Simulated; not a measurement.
# ScMo: what a guessed cell relaxes into

The task: take a trial cell of ScMo to zero force and stress.

Program: an electronic-structure code. Level of theory: DFT PBE, scalar-relativistic, plane waves, PAW. These are calculated values, not measurements.

## 1. The structure to begin with

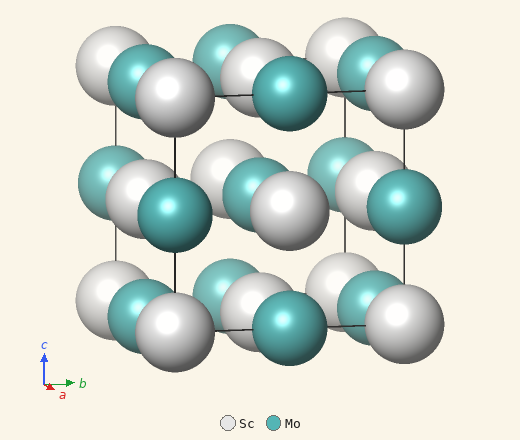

Start, viewed slightly off an axis; scandium white, molybdenum teal. Atoms on the faces are drawn again on the opposite ones. The cell drawn here is the conventional one.

Coordinates:

```cif
data_structure
_symmetry_space_group_name_H-M 'P 1'
_symmetry_Int_Tables_number 1
_cell_length_a 3.6081
_cell_length_b 3.6081
_cell_length_c 3.6081
_cell_angle_alpha 60.000
_cell_angle_beta 60.000
_cell_angle_gamma 60.000
_cell_volume 33.21
loop_
_atom_site_label
_atom_site_type_symbol
_atom_site_fract_x
_atom_site_fract_y
_atom_site_fract_z
_atom_site_occupancy
Sc1 Sc 0.00000 0.00000 0.00000 1
Mo1 Mo 0.50000 0.50000 0.50000 1
```

The cell is invented: species swapped into a database cell of LuTe (Fm-3m, No. 225), with Sc on the Lu sites and Mo on the Te sites. Lengths come from tabulated atomic sizes and are only a guess.

## 2. The guess as it stands, on a coarse mesh

The input, input.yaml:

```yaml
crystal:
  lattice:
    - [0.0, 2.55130333, 2.55130333]
    - [2.55130333, 0.0, 2.55130333]
    - [2.55130333, 2.55130333, 0.0]
  atoms:
    - { symbol: Sc, position: [0.0, 0.0, 0.0] }
    - { symbol: Mo, position: [0.5, 0.5, 0.5] }
basis:
  ecutwfc: 420
kpoints:
  mp_grid: { grid: [6, 6, 6] }
hamiltonian:
  xc: pbe
scf:
  occupations: { method: gaussian, width: 0.1 }
  lower_state_search: "off"
output:
  forces: true
  stress: true
  eigenvalues: true
```

Started as:

```sh
> dft run input.yaml --threads 1 --pin off --max-ram 2048MiB --backend cpu --events-out ev --progress --plain --runs-dir out
```

Log (excerpt; [...] marks lines left out):

```text
Warning: RAYON_NUM_THREADS=1 ignored (pool sized by the plan → 1); use --threads N
[...]
Pseudopotentials: kind: paw
Pseudopotential: Sc, paw, valence charge 11, recommended cutoff 420 eV (normal), Sc.paw
Pseudopotential: Mo, paw, valence charge 14, recommended cutoff 420 eV (normal), Mo.paw
Functional definition: PBE
[...]
Crystal: 2 atoms, lattice volume = 33.214 Å³
Basis set: ecut = 420 eV, 645 PW (Γ), exchange–correlation on 50×50×50 points (8 copies of the dense FFT grid, shifted against one another)
Bands: 17, of which v1, the nominal top of the filled ones, is band 13 counted from 1 (12 counted from 0)
Symmetry: 48 space group operations
Space group: Fm-3m (ITA 225), of the structure as read, at distance tolerance 3.2e-5 Å
k-points: 16 of 216
[...]
SCF iter   1: F=—  HF=-7089.185849 eV  |F-HF|=—  |Δ(HF+E_count)|=         —  Δρ=1.38e-2  dr2=8.68e-2  ethr=1.77e-3  ⟨swp⟩=4.9  Hψ=1145  notcnv=0
[...]
SCF iter   6: F=-7089.171249 eV  HF=-7089.171249 eV  |F-HF|=3.48e-10  |Δ(HF+E_count)|=   6.15e-8  Δρ=1.80e-6  dr2=5.03e-10  ethr=2.33e-10  ⟨swp⟩=3.6  Hψ=1012  notcnv=0
[...]
SCF converged after 6 iterations
Free energy (F): -7089.171249 eV
[...]
E sigma→0 (E₀):  -7089.168605 eV
Entropy (-TS):   -0.005288 eV (-2.644 meV/atom)
Fermi energy:    16.537968 eV
[...]
--- Forces (eV/Å), atoms counted from 1 ---
  atom   1  Sc    -0.00000000     0.00000000     0.00000000
  atom   2  Mo     0.00000000     0.00000000     0.00000000
[...]
--- Stress (GPa, compression-positive) ---
       22.404042       0.000000      -0.000000
        0.000000      22.404042       0.000000
        0.000000       0.000000      22.404042
  P = ⅓ Tr σ = 22.4040 GPa (224.040 kbar)
--- Band table (eV; the first three rows and the last of 16) ---
  k-point 0: bands = ["-43.3999", "-31.3478", "-17.5990", "-17.5990", "-17.5990", "-10.0184", "-10.0184", "-10.0184", "11.0699", "14.2599", "14.2599", "14.2881", "14.2881", "14.2881", "22.5750", "22.5750", "22.5750"]
[...]
```

Run time: 0.82 s. Hardware: 1 thread of Arm Neoverse V1, shared host; peak memory 0.28 GiB.

From the probe: pressure 22.4 GPa, largest force 0.00 eV/Å, gap on this mesh none (metal). A guess like this is first relaxed loosely on the coarse mesh.

## 3. A loose first relaxation

Edit input.yaml of step 2 so:

```diff
@@ -21 +21,6 @@
   eigenvalues: true
+relax:
+  adjacent_minimum: "off"
+  f_tol: 0.04
+  max_steps: 70
+  cell: { stress_tol: 0.4 }
```

Started as:

```sh
> dft run input.yaml --threads 1 --pin off --max-ram 2048MiB --backend cpu --events-out ev --progress --plain --runs-dir out
```

Log:

```text
Warning: RAYON_NUM_THREADS=1 ignored (pool sized by the plan → 1); use --threads N
Engine: dft, aarch64-unknown-linux-gnu
[... 4 set-up lines as earlier in the session ...]
  parameter kappa = 0.804
  parameter beta = 0.06672455060314922
  exchange = pbe_x(kappa = kappa, mu = beta*pi^2/3)
  correlation = pbe_c(beta = beta)
Crystal: 2 atoms, lattice volume = 33.214 Å³
Basis set: ecut = 420 eV, 645 PW (Γ), exchange–correlation on 50×50×50 points (8 copies of the dense FFT grid, shifted against one another)
Bands: 17, of which v1, the nominal top of the filled ones, is band 13 counted from 1 (12 counted from 0)
[... 2 set-up lines as earlier in the session ...]
k-points: 16 of 216
Non-local potential: Sc, projectors of the file, l = 0: 3, l = 1: 2, l = 2: 3, l = 3: 1
Non-local potential: Mo, projectors of the file, l = 0: 3, l = 1: 2, l = 2: 2, l = 3: 1
PAW form: soft (Blöchl's): semilocal exchange-correlation on the pseudo side does not see the compensation charge
PAW one-centre angular grid: Sc, 590 points (default); XC on 64 Gauss nodes
PAW one-centre angular grid: Mo, 590 points (default); XC on 64 Gauss nodes
Initial density: superposition of atomic densities (neutral atoms: chi_scale 0, normalization atom), corrected by the library's trained network
Initial wavefunctions: pseudopotential atomic-orbital guess
Functional: x = pbe(κ = 0.804, μ = 0.2195149727645171), c = pbe(β = 0.06672455060314922)
SCF iter   1: F=—  HF=-7089.185849 eV  |F-HF|=—  |Δ(HF+E_count)|=         —  Δρ=1.38e-2  dr2=8.68e-2  ethr=1.77e-3  ⟨swp⟩=4.9  Hψ=1145  notcnv=0
preconditioner: auto → none  [insulator: Δε(μ)=0.164 eV  Ē_g=4.391 eV  σ=0.100 eV  W_gap=0.57  n_scr=14 (ndim 8)  ℏωp=19.3 eV  f_vac=0.000  D(μ)=0.97/eV (n_scr^D=8)  ε∞_Penn≈20.4]
SCF iter   2: F=—  HF=-7089.172577 eV  |F-HF|=—  |Δ(HF+E_count)|=   1.33e-2  Δρ=4.89e-3  dr2=8.53e-3  ethr=3.47e-4  ⟨swp⟩=1.1  Hψ=401  notcnv=0
SCF iter   3: F=—  HF=-7089.171253 eV  |F-HF|=—  |Δ(HF+E_count)|=   1.32e-3  Δρ=7.92e-4  dr2=1.99e-4  ethr=3.41e-5  ⟨swp⟩=2.0  Hψ=312  notcnv=0
SCF iter   4: F=—  HF=-7089.171247 eV  |F-HF|=—  |Δ(HF+E_count)|=   6.63e-6  Δρ=1.26e-4  dr2=1.41e-6  ethr=7.97e-7  ⟨swp⟩=2.0  Hψ=316  notcnv=0
SCF iter   5: F=—  HF=-7089.171249 eV  |F-HF|=—  |Δ(HF+E_count)|=   2.14e-6  Δρ=2.62e-5  dr2=5.83e-8  ethr=5.65e-9  ⟨swp⟩=2.1  Hψ=456  notcnv=0
SCF iter   6: F=-7089.171249 eV  HF=-7089.171249 eV  |F-HF|=3.44e-10  |Δ(HF+E_count)|=   6.14e-8  Δρ=1.80e-6  dr2=4.96e-10  ethr=2.33e-10  ⟨swp⟩=3.6  Hψ=1012  notcnv=0
SCF 1 converged in 6 iterations: F = -7089.171249 eV  dr2 = 4.96e-10
relax step   1: F+E_penalty+E_count = -7089.17124905 eV  Δ(F+E_penalty+E_count) = +0.000e0 eV  max|allowed force component| = 1.856e-28 eV/Å  Δτ_max = 0.0000 Å  P = +22.404 GPa  Ω = 33.214 Å³  (6 SCF iters, dr2 threshold 1.00e-7 eV, accepted)
Crystal: 2 atoms, lattice volume = 38.312 Å³
Basis set: ecut = 420 eV, 725 PW (Γ), exchange–correlation on 50×50×50 points (8 copies of the dense FFT grid, shifted against one another)
Initial density: handed on by an earlier stage of this run
Initial wavefunctions: those handed on with the density
iter 1 solved again at ethr=1.07e-3 eV; its pass at ethr=3.10e-3 eV (dr2=2.68e-1 eV) is discarded
SCF iter   1: F=—  HF=-7089.588930 eV  |F-HF|=—  |Δ(HF+E_count)|=         —  Δρ=1.92e-2  dr2=2.70e-1  ethr=1.07e-3  ⟨swp⟩=1.0  Hψ=1661  notcnv=0
preconditioner: auto → none  [insulator: Δε(μ)=0.137 eV  Ē_g=3.874 eV  σ=0.100 eV  W_gap=0.60  n_scr=14 (ndim 8)  ℏωp=18.0 eV  f_vac=0.000  D(μ)=1.71/eV (n_scr^D=14)  ε∞_Penn≈22.6]
SCF iter   2: F=—  HF=-7089.551981 eV  |F-HF|=—  |Δ(HF+E_count)|=   3.69e-2  Δρ=6.11e-3  dr2=2.79e-2  ethr=1.07e-3  ⟨swp⟩=2.0  Hψ=386  notcnv=0
SCF iter   3: F=—  HF=-7089.548081 eV  |F-HF|=—  |Δ(HF+E_count)|=   3.90e-3  Δρ=8.08e-4  dr2=1.68e-4  ethr=1.12e-4  ⟨swp⟩=2.0  Hψ=399  notcnv=0
SCF iter   4: F=—  HF=-7089.548114 eV  |F-HF|=—  |Δ(HF+E_count)|=   3.31e-5  Δρ=2.39e-4  dr2=1.06e-5  ethr=6.71e-7  ⟨swp⟩=2.0  Hψ=395  notcnv=0
SCF iter   5: F=—  HF=-7089.548118 eV  |F-HF|=—  |Δ(HF+E_count)|=   3.39e-6  Δρ=4.76e-5  dr2=2.32e-7  ethr=4.23e-8  ⟨swp⟩=2.6  Hψ=439  notcnv=0
SCF iter   6: F=-7089.548118 eV  HF=-7089.548118 eV  |F-HF|=1.60e-8  |Δ(HF+E_count)|=   1.86e-7  Δρ=5.40e-6  dr2=1.81e-8  ethr=8.00e-10  ⟨swp⟩=5.0  Hψ=1092  notcnv=0
SCF 2 converged in 6 iterations: F = -7089.548118 eV  dr2 = 1.81e-8
relax step   2: F+E_penalty+E_count = -7089.54811771 eV  Δ(F+E_penalty+E_count) = -3.769e-1 eV  max|allowed force component| = 2.432e-29 eV/Å  Δτ_max = 0.0000 Å  P = +3.553 GPa  Ω = 38.312 Å³  energy of the carried Pulay correction = -1.286e-3 eV  (6 SCF iters, dr2 threshold 2.00e-7 eV, accepted)
Crystal: 2 atoms, lattice volume = 39.452 Å³
Basis set: ecut = 420 eV, 749 PW (Γ), exchange–correlation on 50×50×50 points (8 copies of the dense FFT grid, shifted against one another)
iter 1 solved again at ethr=4.28e-5 eV; its pass at ethr=3.10e-3 eV (dr2=1.07e-2 eV) is discarded
SCF iter   1: F=—  HF=-7089.564852 eV  |F-HF|=—  |Δ(HF+E_count)|=         —  Δρ=3.81e-3  dr2=1.10e-2  ethr=4.28e-5  ⟨swp⟩=1.0  Hψ=1589  notcnv=0
preconditioner: auto → Kerker (q_TF=auto, 2.529 Å⁻¹)  [metal: Δε(μ)=0.008 eV  Ē_g=3.702 eV  σ=0.100 eV  W_gap=0.05  n_scr=14 (ndim 8)  ℏωp=17.7 eV  f_vac=0.000  D(μ)=2.95/eV (n_scr^D=26)]
SCF iter   2: F=—  HF=-7089.563719 eV  |F-HF|=—  |Δ(HF+E_count)|=   1.13e-3  Δρ=1.94e-3  dr2=3.05e-3  ethr=4.28e-5  ⟨swp⟩=1.0  Hψ=272  notcnv=0
SCF iter   3: F=—  HF=-7089.563285 eV  |F-HF|=—  |Δ(HF+E_count)|=   4.35e-4  Δρ=2.58e-4  dr2=2.46e-5  ethr=1.22e-5  ⟨swp⟩=1.9  Hψ=313  notcnv=0
SCF iter   4: F=—  HF=-7089.563290 eV  |F-HF|=—  |Δ(HF+E_count)|=   5.49e-6  Δρ=4.21e-5  dr2=7.15e-7  ethr=9.85e-8  ⟨swp⟩=2.5  Hψ=417  notcnv=0
iter 5 did not close the SCF: its close was put off for the readings that it lacked (scf_convergence_deferred on its scf_iter line)
SCF iter   5: F=-7089.563290 eV  HF=-7089.563290 eV  |F-HF|=1.25e-9  |Δ(HF+E_count)|=   1.28e-7  Δρ=7.32e-6  dr2=1.38e-8  ethr=2.86e-9  ⟨swp⟩=2.2  Hψ=335  notcnv=0
SCF iter   6: F=-7089.563290 eV  HF=-7089.563290 eV  |F-HF|=3.35e-10  |Δ(HF+E_count)|=   4.47e-9  Δρ=1.55e-6  dr2=6.22e-10  ethr=5.54e-11  ⟨swp⟩=2.0  Hψ=815  notcnv=0
SCF 3 converged in 6 iterations: F = -7089.563290 eV  dr2 = 6.22e-10
relax step   3: F+E_penalty+E_count = -7089.56329025 eV  Δ(F+E_penalty+E_count) = -1.517e-2 eV  max|allowed force component| = 1.617e-29 eV/Å  Δτ_max = 0.0000 Å  P = +0.850 GPa  Ω = 39.452 Å³  energy of the carried Pulay correction = -1.548e-3 eV  (6 SCF iters, dr2 threshold 2.00e-7 eV, accepted)
Crystal: 2 atoms, lattice volume = 39.824 Å³
iter 1 solved again at ethr=4.47e-6 eV; its pass at ethr=3.10e-3 eV (dr2=1.12e-3 eV) is discarded
SCF iter   1: F=—  HF=-7089.564395 eV  |F-HF|=—  |Δ(HF+E_count)|=         —  Δρ=1.23e-3  dr2=1.15e-3  ethr=4.47e-6  ⟨swp⟩=2.1  Hψ=1445  notcnv=0
preconditioner: auto → Kerker (q_TF=auto, 2.525 Å⁻¹)  [metal: Δε(μ)=0.026 eV  Ē_g=3.672 eV  σ=0.100 eV  W_gap=0.14  n_scr=14 (ndim 8)  ℏωp=17.7 eV  f_vac=0.000  D(μ)=3.15/eV (n_scr^D=26)]
SCF iter   2: F=—  HF=-7089.564276 eV  |F-HF|=—  |Δ(HF+E_count)|=   1.19e-4  Δρ=6.19e-4  dr2=3.14e-4  ethr=4.47e-6  ⟨swp⟩=1.0  Hψ=272  notcnv=0
SCF iter   3: F=—  HF=-7089.564229 eV  |F-HF|=—  |Δ(HF+E_count)|=   4.67e-5  Δρ=8.22e-5  dr2=2.90e-6  ethr=1.25e-6  ⟨swp⟩=1.9  Hψ=313  notcnv=0
SCF iter   4: F=—  HF=-7089.564241 eV  |F-HF|=—  |Δ(HF+E_count)|=   1.16e-5  Δρ=1.44e-5  dr2=6.18e-8  ethr=1.16e-8  ⟨swp⟩=2.2  Hψ=379  notcnv=0
iter 5 did not close the SCF: its close was put off for the readings that it lacked (scf_convergence_deferred on its scf_iter line)
SCF iter   5: F=-7089.564241 eV  HF=-7089.564241 eV  |F-HF|=9.82e-11  |Δ(HF+E_count)|=   1.54e-8  Δρ=3.00e-6  dr2=1.86e-9  ethr=2.47e-10  ⟨swp⟩=3.0  Hψ=461  notcnv=0
SCF iter   6: F=-7089.564241 eV  HF=-7089.564241 eV  |F-HF|=8.37e-11  |Δ(HF+E_count)|=  5.15e-10  Δρ=6.67e-7  dr2=9.86e-11  ethr=7.42e-12  ⟨swp⟩=1.1  Hψ=739  notcnv=0
SCF 4 converged in 6 iterations: F = -7089.564241 eV  dr2 = 9.86e-11
relax step   4: F+E_penalty+E_count = -7089.56424057 eV  Δ(F+E_penalty+E_count) = -9.503e-4 eV  max|allowed force component| = 7.258e-29 eV/Å  Δτ_max = 0.0000 Å  P = +0.045 GPa  Ω = 39.824 Å³  energy of the carried Pulay correction = -1.633e-3 eV  (6 SCF iters, dr2 threshold 2.00e-7 eV, accepted)
Basis set: ecut = 420 eV, 749 PW (Γ), exchange–correlation on 54×54×54 points (8 copies of the dense FFT grid, shifted against one another)
Initial wavefunctions: pseudopotential atomic-orbital guess (no wavefunctions were taken with the density)
iter 1 solved again at ethr=2.18e-8 eV; its pass at ethr=3.10e-3 eV (dr2=5.46e-6 eV) is discarded
SCF iter   1: F=—  HF=-7089.565478 eV  |F-HF|=—  |Δ(HF+E_count)|=         —  Δρ=3.62e-4  dr2=3.72e-6  ethr=2.18e-8  ⟨swp⟩=3.0  Hψ=1956  notcnv=0
preconditioner: auto → Kerker (q_TF=auto, 2.525 Å⁻¹)  [metal: Δε(μ)=0.024 eV  Ē_g=3.655 eV  σ=0.100 eV  W_gap=0.13  n_scr=14 (ndim 8)  ℏωp=17.7 eV  f_vac=0.000  D(μ)=3.17/eV (n_scr^D=26)]
SCF iter   2: F=—  HF=-7089.565547 eV  |F-HF|=—  |Δ(HF+E_count)|=   6.83e-5  Δρ=1.88e-4  dr2=1.02e-6  ethr=1.49e-8  ⟨swp⟩=1.0  Hψ=272  notcnv=0
SCF iter   3: F=—  HF=-7089.565571 eV  |F-HF|=—  |Δ(HF+E_count)|=   2.41e-5  Δρ=8.59e-6  dr2=6.96e-9  ethr=4.08e-9  ⟨swp⟩=2.1  Hψ=479  notcnv=0
iter 4 did not close the SCF: its close was put off for the readings that it lacked (scf_convergence_deferred on its scf_iter line)
SCF iter   4: F=-7089.565571 eV  HF=-7089.565571 eV  |F-HF|=5.78e-10  |Δ(HF+E_count)|=   1.28e-8  Δρ=1.18e-6  dr2=1.21e-10  ethr=2.79e-11  ⟨swp⟩=2.0  Hψ=338  notcnv=0
iter 5 did not close the SCF: its close was put off for the readings that it lacked (scf_convergence_deferred on its scf_iter line)
SCF iter   5: F=-7089.565571 eV  HF=-7089.565571 eV  |F-HF|=9.09e-13  |Δ(HF+E_count)|=  6.08e-10  Δρ=1.69e-7  dr2=8.08e-12  ethr=1.00e-12  ⟨swp⟩=2.0  Hψ=355  notcnv=0
SCF iter   6: F=-7089.565571 eV  HF=-7089.565571 eV  |F-HF|=3.64e-12  |Δ(HF+E_count)|=  9.09e-13  Δρ=2.65e-8  dr2=2.21e-13  ethr=1.00e-12  ⟨swp⟩=1.3  Hψ=615  notcnv=0
SCF 5 converged in 6 iterations: F = -7089.565571 eV  dr2 = 2.21e-13
relax step   5: F+E_penalty+E_count = -7089.56557087 eV  Δ(F+E_penalty+E_count) = -1.330e-3 eV  max|allowed force component| = 1.123e-28 eV/Å  Δτ_max = 0.0000 Å  P = +0.053 GPa  Ω = 39.824 Å³  stress off target by 5.34e-2 GPa  SCF on the basis re-selected at this cell (its energy is not comparable with the rows above)  (6 SCF iters)
basis re-selected at this cell: Δ(F+E_penalty+E_count) = -1.330e-3 eV, ΔP = +0.009 GPa vs the last step (what re-selecting the basis moved, of the pressure what is left beyond the Pulay correction that the steps carried, after the strain that the cell walked since its last selection, with what the two solves' SCF thresholds leave and, on support functions, any second-order correction that the steps lacked; it is no measure of the basis error at this ecutwfc). The dense FFT grid was sized anew with the basis: this SCF ran on 27×27×27 points, the steps before it on 25×25×25, so part of this shift can come from that change (see relax.cell in the input reference). This SCF's stress stands 5.34e-2 GPa from its target on what of the cell is left free (relax.cell.stress_tol is 4.00e-1 GPa) and its largest allowed force component is 1.12e-28 eV/Å (relax.f_tol is 4.00e-2 eV/Å): within both
SCF converged after 6 iterations
Free energy (F): -7089.565571 eV
Harris-Foulkes:  -7089.565571 eV  (|F-HF|=3.64e-12)
Internal energy: -7089.549693 eV  (E = F + TS)
E sigma→0 (E₀):  -7089.557632 eV
Entropy (-TS):   -0.015878 eV (-7.939 meV/atom)
Fermi energy:    13.297660 eV
--- Per-component energies (eV) ---
  E_band       = -263.535604
  E_kinetic    = 706.130311
  E_local      = -1828.987864  (includes V_loc(G=0)·N_el)
  E_nonlocal   = 231.188291
  E_hartree    = 623.989735
  E_xc         = -287.003596
  E_vxc        = -357.081816  (∫ρ·V_xc dr)
  E_paw        = -4158.729129  (= ΣΔE_a)
  E_vpaw       = -262.764057  (= ΣTr[D̂ρ^β])
  E_aug_tail   = 0.000064  (compensation charges beyond the density's cutoff)
  E_ewald      = -2376.137506
  E_smearing   = -0.015878  (= −TS)
  E_closure    = 0.000000  (closes the sum)
  Σ components = -7089.565571   (vs F -7089.565571, Δ=0.00e0)
--- Forces (eV/Å), atoms counted from 1 ---
  atom   1  Sc    -0.00000000     0.00000000     0.00000000
  atom   2  Mo     0.00000000    -0.00000000     0.00000000
  max |Σ_I F_I| component: 2.19e-28 eV/Å
--- Stress (GPa, compression-positive) ---
        0.053407      -0.000000      -0.000000
       -0.000000       0.053407      -0.000000
       -0.000000      -0.000000       0.053407
  P = ⅓ Tr σ = 0.0534 GPa (0.534 kbar)
--- Band table (eV; the first three rows and the last of 16) ---
  k-point 0: bands = ["-46.7051", "-34.9939", "-20.8493", "-20.8493", "-20.8493", "-13.6467", "-13.6467", "-13.6467", "8.1481", "11.6164", "11.6164", "11.7319", "11.7319", "11.7319", "18.3667", "18.3667", "18.3667"]
  k-point 1: bands = ["-46.7037", "-34.9943", "-20.8568", "-20.8490", "-20.8490", "-13.6768", "-13.6609", "-13.6609", "8.6927", "11.6582", "11.9000", "11.9000", "12.0835", "12.0835", "17.8473", "18.0004", "18.0004"]
  k-point 2: bands = ["-46.7009", "-34.9952", "-20.8719", "-20.8484", "-20.8484", "-13.7359", "-13.6892", "-13.6892", "10.0571", "11.6673", "12.5702", "12.5702", "13.1287", "13.1287", "16.7109", "16.7109", "16.7477"]
  k-point 15: bands = ["-46.6980", "-34.9903", "-20.9187", "-20.8950", "-20.8627", "-13.7039", "-13.6789", "-13.6671", "10.8352", "11.8115", "12.3317", "12.8938", "13.2766", "14.7444", "16.0875", "16.4117", "17.1401"]
--- Relaxed structure (4 steps of the walk, 4 accepted, 1 SCFs on fresh bases) ---
  F+E_penalty+E_count = -7089.56557087 eV   max|allowed force component| = 1.123e-28 eV/Å   (the final SCF, on the basis selected at the relaxed cell)
  cell:  # Å, volume = 39.8245 Å³
    - [4.3986487259147506e-33, 2.710441564635826, 2.710441564635826]
    - [2.710441564635826, 3.557843864423354e-33, 2.710441564635826]
    - [2.710441564635826, 2.710441564635826, 4.694043009241438e-33]
  atoms:
    - { symbol: Sc, position: [-3.824729477212725e-33, 4.62993568294172e-33, 2.6169201686192295e-33] }
    - { symbol: Mo, position: [0.49999999999999994, 0.49999999999999994, 0.49999999999999994] }
```

Wall time 4.3 s (1 thread of Arm Neoverse V1, shared host); peak memory 0.3 GiB.

Step by step:

```csv
step,energy from step 1 (eV/cell),largest force component (eV/Å),pressure (GPa),volume (Å³)
1,0.0000,0.0000,22.40,33.21
2,-0.3769,0.0000,3.55,38.31
3,-0.3920,0.0000,0.85,39.45
4,-0.3930,0.0000,0.04,39.82
5,-0.3943,0.0000,0.05,39.82
```

Step 1 is the start. Step 5 repeats the geometry before it on a plane-wave basis chosen anew for that cell, so its energy need not be comparable with the rows above.

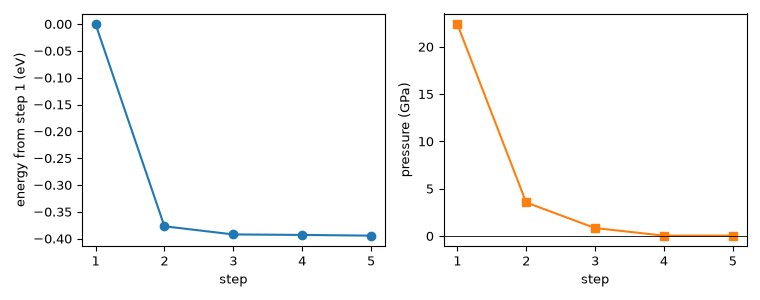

Energy and pressure along the relaxation.

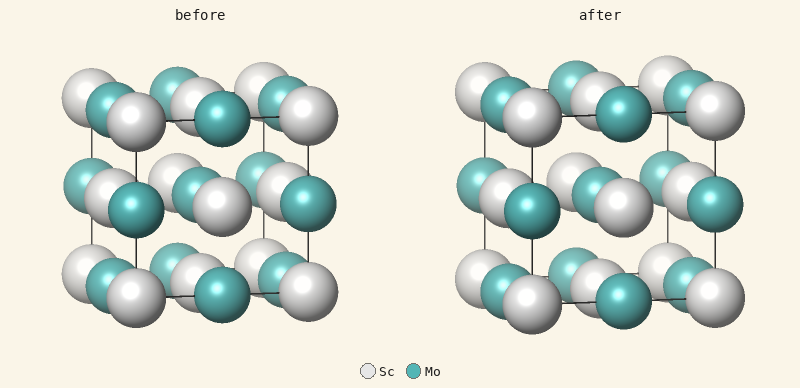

The structure before (left) and after (right) the relaxation, drawn at the same scale.

Lengths and angles in the start's conventional setting:

|  | before | after | change |
| --- | --- | --- | --- |
| a (Å) | 5.103 | 5.421 | +6.2 % |
| b (Å) | 5.103 | 5.421 | +6.2 % |
| c (Å) | 5.103 | 5.421 | +6.2 % |
| volume (Å³/atom) | 16.61 | 19.91 | +19.9 % |
| shortest distance (Å) | 2.551 | 2.710 | +6.2 % |
| space group (0.01 Å) | Fm-3m | Fm-3m | same |

The run keeps the 48 symmetry operations of the start, so it could not have lowered the symmetry.

(Part 1 of 2 ends here.)
